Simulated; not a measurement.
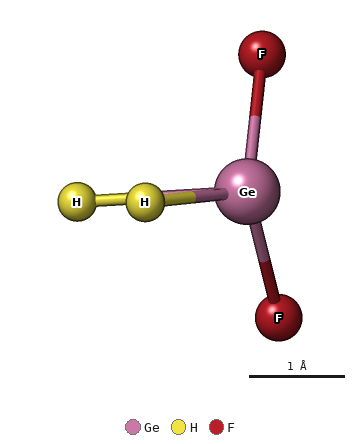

The input geometry (ball-and-stick view, seen at a tilt). Sticks mark near contacts.

# Molecular dynamics, with input and output: GeH2F2 (part 1 of 5)

GeH2F2, computed with RKS B3LYP/def2-SVPD.

It belongs to a series of runs on one base structure; here: dynamics from the highest image of the converged band.

What the program printed:
```
Engine: dft, x86_64-unknown-linux-gnu
Functional definition: B3LYP
  parameter a0 = 0.2
  parameter ax = 0.72
  parameter ac = 0.81
  exchange = (1 - a0 - ax)*slater_x + ax*b88_x + a0*exact_x
  correlation = (1 - ac)*vwn_rpa_c + ac*lyp_c
1004 factors; integrals over basis functions are off by at most 4.6e-4 eV
mean field evaluation 1: about -61969.3988 eV, gradient 5.0e1 eV
mean field evaluation 2: about -61956.4092 eV, gradient 1.0e2 eV
mean field evaluation 4: about -61973.3101 eV, gradient 5.3e0 eV
mean field evaluation 8: about -61973.4115 eV, gradient 3.4e-2 eV
mean field evaluation 16: about -61973.4115 eV, gradient 1.5e-5 eV
mean field -61973.41150615 eV, -2277.4808657641 hartree, gradient 1.5e-5 eV, S^2 0.000000; 0 other end points of the search recorded, 0 dependent functions left out
the calculation of the forces begins
reference -61973.41174339 eV, -2277.4808744825 hartree; 26, 26 occupied and 74, 74 virtual orbitals, 1004 factors
md step     0: t =     0.00 fs  T =   100.0 K  F+E_penalty+E_count = -61973.41150615 eV  E_kin = 0.038778 eV  conserved = -61973.37272815 eV  (26 SCF iters)
these checks for a lower state are left out or cut short: starts, cluster_reference, orbital_swaps, neighbouring_geometries, increment
1004 factors; integrals over basis functions are off by at most 4.7e-4 eV
mean field -61973.41117642 eV, -2277.4808536465 hartree, gradient 8.1e-5 eV, S^2 0.000000; 0 other end points of the search recorded, 0 dependent functions left out
the calculation of the forces begins
reference -61973.41141362 eV, -2277.4808623634 hartree; 26, 26 occupied and 74, 74 virtual orbitals, 1004 factors
md step     1: t =     0.50 fs  T =    99.2 K  F+E_penalty+E_count = -61973.41117642 eV  E_kin = 0.038452 eV  conserved = -61973.37272430 eV  (28 SCF iters)
[... from here on the SCF iterations and repeated set-up lines of each step are left out, up to the last step ...]
md step     2: t =     1.00 fs  T =    96.9 K  F+E_penalty+E_count = -61973.41027597 eV  E_kin = 0.037565 eV  conserved = -61973.37271128 eV  (28 SCF iters)
md step     3: t =     1.50 fs  T =    93.6 K  F+E_penalty+E_count = -61973.40900209 eV  E_kin = 0.036310 eV  conserved = -61973.37269177 eV  (28 SCF iters)
md step     4: t =     2.00 fs  T =    90.2 K  F+E_penalty+E_count = -61973.40766400 eV  E_kin = 0.034997 eV  conserved = -61973.37266696 eV  (28 SCF iters)
md step     5: t =     2.50 fs  T =    87.7 K  F+E_penalty+E_count = -61973.40665289 eV  E_kin = 0.034013 eV  conserved = -61973.37263978 eV  (28 SCF iters)
md step     6: t =     3.00 fs  T =    87.1 K  F+E_penalty+E_count = -61973.40639812 eV  E_kin = 0.033785 eV  conserved = -61973.37261267 eV  (29 SCF iters)
md step     7: t =     3.50 fs  T =    89.6 K  F+E_penalty+E_count = -61973.40732816 eV  E_kin = 0.034741 eV  conserved = -61973.37258711 eV  (29 SCF iters)
md step     8: t =     4.00 fs  T =    96.1 K  F+E_penalty+E_count = -61973.40984742 eV  E_kin = 0.037285 eV  conserved = -61973.37256265 eV  (28 SCF iters)
md step     9: t =     4.50 fs  T =   107.8 K  F+E_penalty+E_count = -61973.41434262 eV  E_kin = 0.041806 eV  conserved = -61973.37253674 eV  (28 SCF iters)
md step    10: t =     5.00 fs  T =   125.6 K  F+E_penalty+E_count = -61973.42122584 eV  E_kin = 0.048722 eV  conserved = -61973.37250386 eV  (29 SCF iters)
md step    11: t =     5.50 fs  T =   151.0 K  F+E_penalty+E_count = -61973.43102020 eV  E_kin = 0.058564 eV  conserved = -61973.37245595 eV  (28 SCF iters)
md step    12: t =     6.00 fs  T =   185.9 K  F+E_penalty+E_count = -61973.44448653 eV  E_kin = 0.072104 eV  conserved = -61973.37238231 eV  (29 SCF iters)
md step    13: t =     6.50 fs  T =   233.4 K  F+E_penalty+E_count = -61973.46279135 eV  E_kin = 0.090522 eV  conserved = -61973.37226978 eV  (29 SCF iters)
md step    14: t =     7.00 fs  T =   298.1 K  F+E_penalty+E_count = -61973.48771779 eV  E_kin = 0.115616 eV  conserved = -61973.37210185 eV  (29 SCF iters)
md step    15: t =     7.50 fs  T =   387.0 K  F+E_penalty+E_count = -61973.52192845 eV  E_kin = 0.150070 eV  conserved = -61973.37185832 eV  (29 SCF iters)
md step    16: t =     8.00 fs  T =   510.0 K  F+E_penalty+E_count = -61973.56928912 eV  E_kin = 0.197773 eV  conserved = -61973.37151617 eV  (28 SCF iters)
md step    17: t =     8.50 fs  T =   681.3 K  F+E_penalty+E_count = -61973.63524565 eV  E_kin = 0.264191 eV  conserved = -61973.37105507 eV  (29 SCF iters)
md step    18: t =     9.00 fs  T =   919.8 K  F+E_penalty+E_count = -61973.72717350 eV  E_kin = 0.356696 eV  conserved = -61973.37047715 eV  (27 SCF iters)
md step    19: t =     9.50 fs  T =  1249.5 K  F+E_penalty+E_count = -61973.85440980 eV  E_kin = 0.484546 eV  conserved = -61973.36986356 eV  (31 SCF iters)
md step    20: t =    10.00 fs  T =  1695.9 K  F+E_penalty+E_count = -61974.02715512 eV  E_kin = 0.657649 eV  conserved = -61973.36950581 eV  (29 SCF iters)
md step    21: t =    10.50 fs  T =  2275.1 K  F+E_penalty+E_count = -61974.25238119 eV  E_kin = 0.882246 eV  conserved = -61973.37013554 eV  (29 SCF iters)
md step    22: t =    11.00 fs  T =  2966.4 K  F+E_penalty+E_count = -61974.52350490 eV  E_kin = 1.150319 eV  conserved = -61973.37318572 eV  (30 SCF iters)
md step    23: t =    11.50 fs  T =  3663.0 K  F+E_penalty+E_count = -61974.80092923 eV  E_kin = 1.420457 eV  conserved = -61973.38047251 eV  (29 SCF iters)
md step    24: t =    12.00 fs  T =  4124.5 K  F+E_penalty+E_count = -61974.99084163 eV  E_kin = 1.599389 eV  conserved = -61973.39145230 eV  (30 SCF iters)
md step    25: t =    12.50 fs  T =  4059.0 K  F+E_penalty+E_count = -61974.96908912 eV  E_kin = 1.574007 eV  conserved = -61973.39508246 eV  (29 SCF iters)
md step    26: t =    13.00 fs  T =  3575.9 K  F+E_penalty+E_count = -61974.75797373 eV  E_kin = 1.386656 eV  conserved = -61973.37131788 eV  (29 SCF iters)
md step    27: t =    13.50 fs  T =  3571.0 K  F+E_penalty+E_count = -61974.73680252 eV  E_kin = 1.384760 eV  conserved = -61973.35204206 eV  (27 SCF iters)
md step    28: t =    14.00 fs  T =  4567.7 K  F+E_penalty+E_count = -61975.15177086 eV  E_kin = 1.771267 eV  conserved = -61973.38050416 eV  (26 SCF iters)
md step    29: t =    14.50 fs  T =  5737.2 K  F+E_penalty+E_count = -61975.62294517 eV  E_kin = 2.224784 eV  conserved = -61973.39816081 eV  (29 SCF iters)
md step    30: t =    15.00 fs  T =  6301.3 K  F+E_penalty+E_count = -61975.83553448 eV  E_kin = 2.443518 eV  conserved = -61973.39201655 eV  (29 SCF iters)
md step    31: t =    15.50 fs  T =  6280.3 K  F+E_penalty+E_count = -61975.81746552 eV  E_kin = 2.435381 eV  conserved = -61973.38208447 eV  (28 SCF iters)
md step    32: t =    16.00 fs  T =  5978.5 K  F+E_penalty+E_count = -61975.69388630 eV  E_kin = 2.318329 eV  conserved = -61973.37555709 eV  (27 SCF iters)
md step    33: t =    16.50 fs  T =  5637.7 K  F+E_penalty+E_count = -61975.55833116 eV  E_kin = 2.186183 eV  conserved = -61973.37214830 eV  (27 SCF iters)
md step    34: t =    17.00 fs  T =  5395.2 K  F+E_penalty+E_count = -61975.46263502 eV  E_kin = 2.092133 eV  conserved = -61973.37050176 eV  (27 SCF iters)
md step    35: t =    17.50 fs  T =  5319.8 K  F+E_penalty+E_count = -61975.43265487 eV  E_kin = 2.062904 eV  conserved = -61973.36975065 eV  (27 SCF iters)
md step    36: t =    18.00 fs  T =  5442.7 K  F+E_penalty+E_count = -61975.48015625 eV  E_kin = 2.110576 eV  conserved = -61973.36957993 eV  (26 SCF iters)
md step    37: t =    18.50 fs  T =  5769.2 K  F+E_penalty+E_count = -61975.60731333 eV  E_kin = 2.237169 eV  conserved = -61973.37014464 eV  (27 SCF iters)
md step    38: t =    19.00 fs  T =  6272.1 K  F+E_penalty+E_count = -61975.80434275 eV  E_kin = 2.432207 eV  conserved = -61973.37213544 eV  (26 SCF iters)
md step    39: t =    19.50 fs  T =  6866.2 K  F+E_penalty+E_count = -61976.03949365 eV  E_kin = 2.662572 eV  conserved = -61973.37692174 eV  (26 SCF iters)
md step    40: t =    20.00 fs  T =  7361.8 K  F+E_penalty+E_count = -61976.24082197 eV  E_kin = 2.854764 eV  conserved = -61973.38605750 eV  (29 SCF iters)
md step    41: t =    20.50 fs  T =  7439.1 K  F+E_penalty+E_count = -61976.28215777 eV  E_kin = 2.884749 eV  conserved = -61973.39740901 eV  (29 SCF iters)
md step    42: t =    21.00 fs  T =  6820.4 K  F+E_penalty+E_count = -61976.03940065 eV  E_kin = 2.644806 eV  conserved = -61973.39459479 eV  (29 SCF iters)
md step    43: t =    21.50 fs  T =  5878.5 K  F+E_penalty+E_count = -61975.63972662 eV  E_kin = 2.279560 eV  conserved = -61973.36016668 eV  (27 SCF iters)
md step    44: t =    22.00 fs  T =  5759.8 K  F+E_penalty+E_count = -61975.58676397 eV  E_kin = 2.233528 eV  conserved = -61973.35323641 eV  (26 SCF iters)
md step    45: t =    22.50 fs  T =  6648.6 K  F+E_penalty+E_count = -61975.96781612 eV  E_kin = 2.578200 eV  conserved = -61973.38961626 eV  (30 SCF iters)
md step    46: t =    23.00 fs  T =  7423.5 K  F+E_penalty+E_count = -61976.27753703 eV  E_kin = 2.878681 eV  conserved = -61973.39885625 eV  (29 SCF iters)
md step    47: t =    23.50 fs  T =  7501.9 K  F+E_penalty+E_count = -61976.29750104 eV  E_kin = 2.909078 eV  conserved = -61973.38842323 eV  (30 SCF iters)
md step    48: t =    24.00 fs  T =  7089.6 K  F+E_penalty+E_count = -61976.12754307 eV  E_kin = 2.749223 eV  conserved = -61973.37832051 eV  (28 SCF iters)
md step    49: t =    24.50 fs  T =  6527.9 K  F+E_penalty+E_count = -61975.90398927 eV  E_kin = 2.531384 eV  conserved = -61973.37260505 eV  (30 SCF iters)
md step    50: t =    25.00 fs  T =  6039.7 K  F+E_penalty+E_count = -61975.71204189 eV  E_kin = 2.342072 eV  conserved = -61973.36996987 eV  (29 SCF iters)
md step    51: t =    25.50 fs  T =  5736.4 K  F+E_penalty+E_count = -61975.59339002 eV  E_kin = 2.224453 eV  conserved = -61973.36893728 eV  (29 SCF iters)
md step    52: t =    26.00 fs  T =  5664.0 K  F+E_penalty+E_count = -61975.56511766 eV  E_kin = 2.196387 eV  conserved = -61973.36873027 eV  (30 SCF iters)
md step    53: t =    26.50 fs  T =  5832.0 K  F+E_penalty+E_count = -61975.63070970 eV  E_kin = 2.261519 eV  conserved = -61973.36919065 eV  (30 SCF iters)
md step    54: t =    27.00 fs  T =  6219.1 K  F+E_penalty+E_count = -61975.78235390 eV  E_kin = 2.411623 eV  conserved = -61973.37073042 eV  (31 SCF iters)
md step    55: t =    27.50 fs  T =  6757.7 K  F+E_penalty+E_count = -61975.99494456 eV  E_kin = 2.620495 eV  conserved = -61973.37445000 eV  (30 SCF iters)
md step    56: t =    28.00 fs  T =  7295.1 K  F+E_penalty+E_count = -61976.21093428 eV  E_kin = 2.828904 eV  conserved = -61973.38202994 eV  (25 SCF iters)
md step    57: t =    28.50 fs  T =  7549.4 K  F+E_penalty+E_count = -61976.32108676 eV  E_kin = 2.927493 eV  conserved = -61973.39359414 eV  (28 SCF iters)
md step    58: t =    29.00 fs  T =  7174.1 K  F+E_penalty+E_count = -61976.18123561 eV  E_kin = 2.781961 eV  conserved = -61973.39927414 eV  (29 SCF iters)
md step    59: t =    29.50 fs  T =  6214.7 K  F+E_penalty+E_count = -61975.78474410 eV  E_kin = 2.409951 eV  conserved = -61973.37479307 eV  (29 SCF iters)
md step    60: t =    30.00 fs  T =  5659.1 K  F+E_penalty+E_count = -61975.54142655 eV  E_kin = 2.194482 eV  conserved = -61973.34694502 eV  (31 SCF iters)
md step    61: t =    30.50 fs  T =  6277.0 K  F+E_penalty+E_count = -61975.81130582 eV  E_kin = 2.434096 eV  conserved = -61973.37721012 eV  (30 SCF iters)
md step    62: t =    31.00 fs  T =  7222.2 K  F+E_penalty+E_count = -61976.20016867 eV  E_kin = 2.800607 eV  conserved = -61973.39956173 eV  (29 SCF iters)
md step    63: t =    31.50 fs  T =  7554.6 K  F+E_penalty+E_count = -61976.32243727 eV  E_kin = 2.929542 eV  conserved = -61973.39289532 eV  (26 SCF iters)
md step    64: t =    32.00 fs  T =  7274.0 K  F+E_penalty+E_count = -61976.20216367 eV  E_kin = 2.820709 eV  conserved = -61973.38145438 eV  (26 SCF iters)
md step    65: t =    32.50 fs  T =  6730.4 K  F+E_penalty+E_count = -61975.98406616 eV  E_kin = 2.609921 eV  conserved = -61973.37414551 eV  (25 SCF iters)
md step    66: t =    33.00 fs  T =  6198.2 K  F+E_penalty+E_count = -61975.77413887 eV  E_kin = 2.403551 eV  conserved = -61973.37058772 eV  (26 SCF iters)
md step    67: t =    33.50 fs  T =  5824.3 K  F+E_penalty+E_count = -61975.62765811 eV  E_kin = 2.258541 eV  conserved = -61973.36911739 eV  (25 SCF iters)
md step    68: t =    34.00 fs  T =  5673.3 K  F+E_penalty+E_count = -61975.56866690 eV  E_kin = 2.199981 eV  conserved = -61973.36868559 eV  (31 SCF iters)
md step    69: t =    34.50 fs  T =  5765.0 K  F+E_penalty+E_count = -61975.60447979 eV  E_kin = 2.235555 eV  conserved = -61973.36892452 eV  (30 SCF iters)
md step    70: t =    35.00 fs  T =  6088.4 K  F+E_penalty+E_count = -61975.73102329 eV  E_kin = 2.360976 eV  conserved = -61973.37004710 eV  (29 SCF iters)
md step    71: t =    35.50 fs  T =  6593.5 K  F+E_penalty+E_count = -61975.92973874 eV  E_kin = 2.556831 eV  conserved = -61973.37290759 eV  (26 SCF iters)
md step    72: t =    36.00 fs  T =  7159.9 K  F+E_penalty+E_count = -61976.15552923 eV  E_kin = 2.776465 eV  conserved = -61973.37906411 eV  (25 SCF iters)
md step    73: t =    36.50 fs  T =  7549.3 K  F+E_penalty+E_count = -61976.31716997 eV  E_kin = 2.927487 eV  conserved = -61973.38968313 eV  (26 SCF iters)
md step    74: t =    37.00 fs  T =  7410.9 K  F+E_penalty+E_count = -61976.27336177 eV  E_kin = 2.873794 eV  conserved = -61973.39956770 eV  (25 SCF iters)
md step    75: t =    37.50 fs  T =  6580.4 K  F+E_penalty+E_count = -61975.93858457 eV  E_kin = 2.551741 eV  conserved = -61973.38684379 eV  (25 SCF iters)
md step    76: t =    38.00 fs  T =  5748.8 K  F+E_penalty+E_count = -61975.57960244 eV  E_kin = 2.229276 eV  conserved = -61973.35032644 eV  (28 SCF iters)
md step    77: t =    38.50 fs  T =  6006.5 K  F+E_penalty+E_count = -61975.69311640 eV  E_kin = 2.329196 eV  conserved = -61973.36392075 eV  (30 SCF iters)
md step    78: t =    39.00 fs  T =  6990.1 K  F+E_penalty+E_count = -61976.10722661 eV  E_kin = 2.710615 eV  conserved = -61973.39661118 eV  (27 SCF iters)
md step    79: t =    39.50 fs  T =  7560.3 K  F+E_penalty+E_count = -61976.32832413 eV  E_kin = 2.931726 eV  conserved = -61973.39659811 eV  (27 SCF iters)
md step    80: t =    40.00 fs  T =  7441.5 K  F+E_penalty+E_count = -61976.27054712 eV  E_kin = 2.885679 eV  conserved = -61973.38486849 eV  (26 SCF iters)
md step    81: t =    40.50 fs  T =  6943.7 K  F+E_penalty+E_count = -61976.06868263 eV  E_kin = 2.692640 eV  conserved = -61973.37604220 eV  (26 SCF iters)
md step    82: t =    41.00 fs  T =  6383.2 K  F+E_penalty+E_count = -61975.84673145 eV  E_kin = 2.475277 eV  conserved = -61973.37145466 eV  (27 SCF iters)
md step    83: t =    41.50 fs  T =  5944.5 K  F+E_penalty+E_count = -61975.67460435 eV  E_kin = 2.305147 eV  conserved = -61973.36945726 eV  (28 SCF iters)
md step    84: t =    42.00 fs  T =  5713.8 K  F+E_penalty+E_count = -61975.58446657 eV  E_kin = 2.215707 eV  conserved = -61973.36875944 eV  (30 SCF iters)
md step    85: t =    42.50 fs  T =  5723.0 K  F+E_penalty+E_count = -61975.58803662 eV  E_kin = 2.219249 eV  conserved = -61973.36878742 eV  (30 SCF iters)
md step    86: t =    43.00 fs  T =  5970.6 K  F+E_penalty+E_count = -61975.68483314 eV  E_kin = 2.315266 eV  conserved = -61973.36956739 eV  (29 SCF iters)
md step    87: t =    43.50 fs  T =  6421.3 K  F+E_penalty+E_count = -61975.86179884 eV  E_kin = 2.490068 eV  conserved = -61973.37173104 eV  (27 SCF iters)
md step    88: t =    44.00 fs  T =  6982.3 K  F+E_penalty+E_count = -61976.08424436 eV  E_kin = 2.707612 eV  conserved = -61973.37663203 eV  (28 SCF iters)
md step    89: t =    44.50 fs  T =  7457.9 K  F+E_penalty+E_count = -61976.27790138 eV  E_kin = 2.892033 eV  conserved = -61973.38586871 eV  (27 SCF iters)
md step    90: t =    45.00 fs  T =  7521.9 K  F+E_penalty+E_count = -61976.31430530 eV  E_kin = 2.916855 eV  conserved = -61973.39745041 eV  (25 SCF iters)
md step    91: t =    45.50 fs  T =  6886.0 K  F+E_penalty+E_count = -61976.06533991 eV  E_kin = 2.670256 eV  conserved = -61973.39508418 eV  (25 SCF iters)
md step    92: t =    46.00 fs  T =  5912.1 K  F+E_penalty+E_count = -61975.65301047 eV  E_kin = 2.292579 eV  conserved = -61973.36043135 eV  (27 SCF iters)
md step    93: t =    46.50 fs  T =  5761.0 K  F+E_penalty+E_count = -61975.58658082 eV  E_kin = 2.234004 eV  conserved = -61973.35257694 eV  (30 SCF iters)
md step    94: t =    47.00 fs  T =  6641.7 K  F+E_penalty+E_count = -61975.96502676 eV  E_kin = 2.575499 eV  conserved = -61973.38952739 eV  (25 SCF iters)
md step    95: t =    47.50 fs  T =  7419.7 K  F+E_penalty+E_count = -61976.27639135 eV  E_kin = 2.877225 eV  conserved = -61973.39916639 eV  (29 SCF iters)
md step    96: t =    48.00 fs  T =  7495.3 K  F+E_penalty+E_count = -61976.29512202 eV  E_kin = 2.906514 eV  conserved = -61973.38860786 eV  (28 SCF iters)
md step    97: t =    48.50 fs  T =  7074.4 K  F+E_penalty+E_count = -61976.12165065 eV  E_kin = 2.743307 eV  conserved = -61973.37834326 eV  (29 SCF iters)
md step    98: t =    49.00 fs  T =  6503.4 K  F+E_penalty+E_count = -61975.89443733 eV  E_kin = 2.521888 eV  conserved = -61973.37254920 eV  (30 SCF iters)
md step    99: t =    49.50 fs  T =  6008.6 K  F+E_penalty+E_count = -61975.69990171 eV  E_kin = 2.330006 eV  conserved = -61973.36989521 eV  (30 SCF iters)
md step   100: t =    50.00 fs  T =  5702.2 K  F+E_penalty+E_count = -61975.58008813 eV  E_kin = 2.211214 eV  conserved = -61973.36887408 eV  (30 SCF iters)
md step   101: t =    50.50 fs  T =  5630.1 K  F+E_penalty+E_count = -61975.55194846 eV  E_kin = 2.183256 eV  conserved = -61973.36869293 eV  (30 SCF iters)
md step   102: t =    51.00 fs  T =  5800.7 K  F+E_penalty+E_count = -61975.61856979 eV  E_kin = 2.249377 eV  conserved = -61973.36919328 eV  (30 SCF iters)
md step   103: t =    51.50 fs  T =  6190.9 K  F+E_penalty+E_count = -61975.77149144 eV  E_kin = 2.400691 eV  conserved = -61973.37080019 eV  (28 SCF iters)
md step   104: t =    52.00 fs  T =  6730.4 K  F+E_penalty+E_count = -61975.98454586 eV  E_kin = 2.609913 eV  conserved = -61973.37463237 eV  (27 SCF iters)
md step   105: t =    52.50 fs  T =  7262.2 K  F+E_penalty+E_count = -61976.19850687 eV  E_kin = 2.816134 eV  conserved = -61973.38237298 eV  (27 SCF iters)
md step   106: t =    53.00 fs  T =  7499.2 K  F+E_penalty+E_count = -61976.30204706 eV  E_kin = 2.908030 eV  conserved = -61973.39401671 eV  (26 SCF iters)
md step   107: t =    53.50 fs  T =  7096.8 K  F+E_penalty+E_count = -61976.15112101 eV  E_kin = 2.751984 eV  conserved = -61973.39913694 eV  (27 SCF iters)
md step   108: t =    54.00 fs  T =  6125.6 K  F+E_penalty+E_count = -61975.74886931 eV  E_kin = 2.375366 eV  conserved = -61973.37350284 eV  (26 SCF iters)
md step   109: t =    54.50 fs  T =  5598.9 K  F+E_penalty+E_count = -61975.51818228 eV  E_kin = 2.171146 eV  conserved = -61973.34703579 eV  (29 SCF iters)
md step   110: t =    55.00 fs  T =  6244.6 K  F+E_penalty+E_count = -61975.80002359 eV  E_kin = 2.421524 eV  conserved = -61973.37849990 eV  (26 SCF iters)
md step   111: t =    55.50 fs  T =  7176.9 K  F+E_penalty+E_count = -61976.18277175 eV  E_kin = 2.783066 eV  conserved = -61973.39970542 eV  (26 SCF iters)
md step   112: t =    56.00 fs  T =  7482.2 K  F+E_penalty+E_count = -61976.29397621 eV  E_kin = 2.901450 eV  conserved = -61973.39252636 eV  (26 SCF iters)
md step   113: t =    56.50 fs  T =  7183.3 K  F+E_penalty+E_count = -61976.16670110 eV  E_kin = 2.785555 eV  conserved = -61973.38114618 eV  (29 SCF iters)
md step   114: t =    57.00 fs  T =  6632.5 K  F+E_penalty+E_count = -61975.94593367 eV  E_kin = 2.571958 eV  conserved = -61973.37397519 eV  (29 SCF iters)
md step   115: t =    57.50 fs  T =  6100.0 K  F+E_penalty+E_count = -61975.73596352 eV  E_kin = 2.365456 eV  conserved = -61973.37050712 eV  (29 SCF iters)
md step   116: t =    58.00 fs  T =  5729.3 K  F+E_penalty+E_count = -61975.59077505 eV  E_kin = 2.221691 eV  conserved = -61973.36908382 eV  (30 SCF iters)
md step   117: t =    58.50 fs  T =  5583.1 K  F+E_penalty+E_count = -61975.53367882 eV  E_kin = 2.165000 eV  conserved = -61973.36867912 eV  (30 SCF iters)
md step   118: t =    59.00 fs  T =  5680.0 K  F+E_penalty+E_count = -61975.57153954 eV  E_kin = 2.202595 eV  conserved = -61973.36894440 eV  (31 SCF iters)
md step   119: t =    59.50 fs  T =  6007.9 K  F+E_penalty+E_count = -61975.69984365 eV  E_kin = 2.329733 eV  conserved = -61973.37011037 eV  (31 SCF iters)
```

A run of the B3LYP/def2-SVPD dynamics calculation behind this (5 atoms in its input) took 10 min on 2 threads of Intel Xeon Platinum 8259CL (Skylake/Cascade Lake), with a peak memory of 0.22 GiB. Launch command: `dft run input.yaml --threads 2 --pin off --max-ram 3072MiB --backend cpu --events-out ev --progress --plain --runs-dir out`. The host was shared, and the program was a development build.
